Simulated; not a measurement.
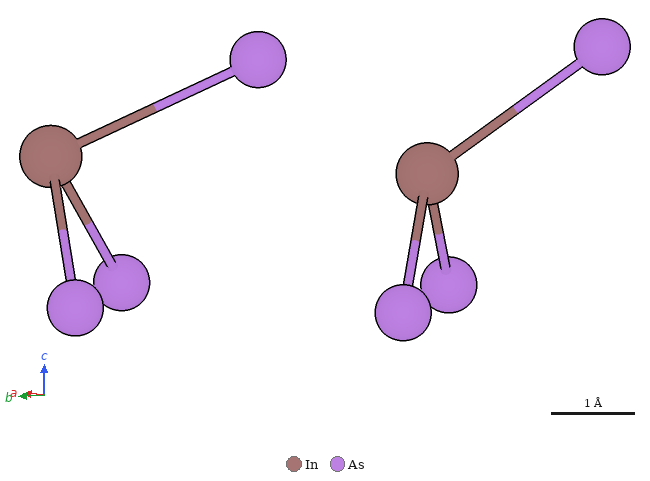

Two geometries of a defect cell of composition In32As31 (cell charge −2), drawn at one scale. One is the start of a relaxation, the other its converged end. The picture is a ball-and-stick view of the atoms within 4.2 Å of the atom that moves most (axes of the cell of the calculation (origin shifted)), seen from a free direction.

Level of theory: DFT, PBEsol, PAW, plane waves. Set-up: plane-wave cutoff 420 eV; k-point mesh 1 × 1 × 1; mesh shifted by (0.25, 0.25, 0.25); collinear spin; atoms relaxed in a fixed cell; force threshold 0.03 eV/Å; at most 80 steps.

Q: Which of the two is the end point?

A: The left one is the relaxed one. The largest move is that of an In atom, 0.66 Å along [2 2 1]. Largest moves by element: In 0.66 Å, As 0.30 Å. The lattice vectors keep their values. Near-neighbour distances that change, for instance: As–In 2.666 → 2.820 Å, As–In 2.616 → 2.749 Å. Among the angles between lasting bonds that change: As–In–As 110.2° → 93.8°, As–In–As 110.8° → 94.4°, As–In–As 108.3° → 98.6°. After 10 geometry steps the energy has fallen by 1.566 eV per cell of the calculation. The largest force component goes from 0.82 to 0.015 eV/Å. Cost: 34 s on 1 × NVIDIA GB300 Max-Q with 8 threads of Arm Neoverse-V2, peak memory 2.6 GiB.

Limits of the set-up: the cell is charged, on a uniform background, and energies carry no finite-size correction.
